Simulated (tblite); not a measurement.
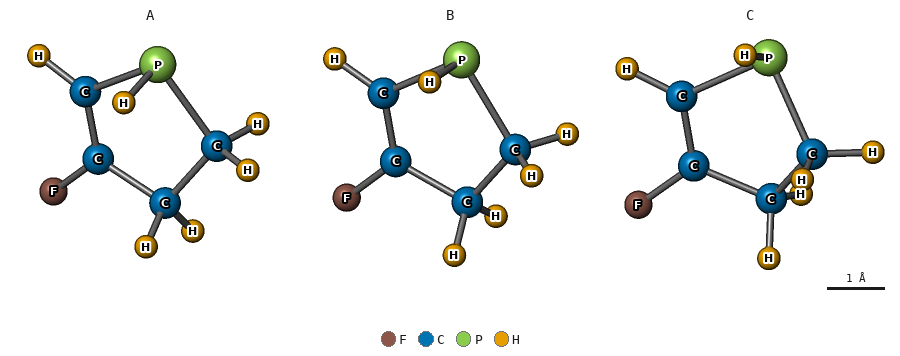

3 geometries from one relaxation of C4H6FP, in shuffled order. The picture is a ball-and-stick view, seen from a free direction.

Computed with GFN2-xTB geometry optimisation, gas phase (tblite). 

Question: Put them in the order of the run, from the start to the converged end.

Answer: C, B, A. They are steps 0, 40, 61, at +0.135 eV, +0.028 eV relative to the last. Over 61 geometry steps the energy falls by 0.135 eV. The atom that moves furthest after the best rigid fit is an H atom (0.94 Å). Largest moves by element: H 0.94 Å, F 0.54 Å, P 0.49 Å, C 0.29 Å. Among the contacts that change: C–C 1.349 → 1.325 Å, C–P 1.845 → 1.823 Å, H–P 1.429 → 1.409 Å, C–F 1.332 → 1.345 Å. Bond angles that change, for instance: P–C–H 111.8° → 106.9°, P–C–H 127.1° → 122.9°, F–C–C 121.2° → 117.3°. Groups turn about C–C by about 55°, C–P by about 50°, C–C by about 35°.
